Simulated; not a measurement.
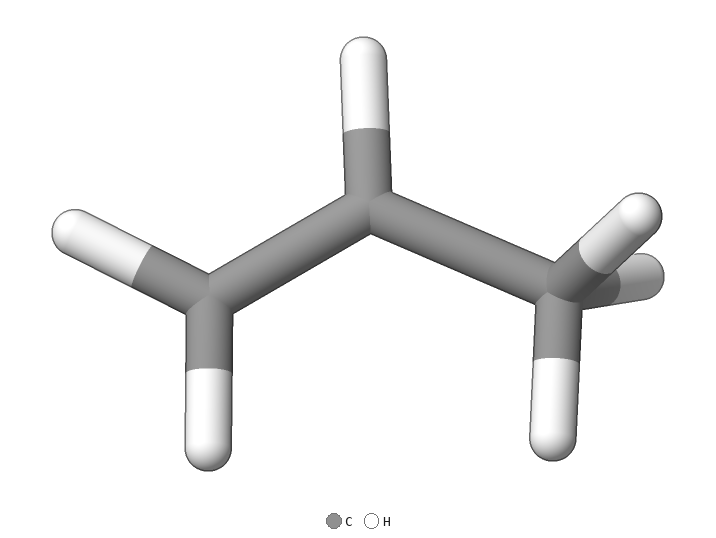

Computed geometry: PBE0-D4/def2-TZVP optimisation. No frequency run is at hand to confirm it as a minimum. Method: RKS PBE0-D4/def2-TZVP.

### Estimate the dispersion correction.

−9.1 kJ/mol.

### What is the dipole moment?

0.42 D.

Run time: the PBE0-D4/def2-TZVP run behind this (9 atoms in its input) took 14 s (wall time) on 2 threads of Arm Neoverse V2. The host was shared with other jobs. The program was a development build.
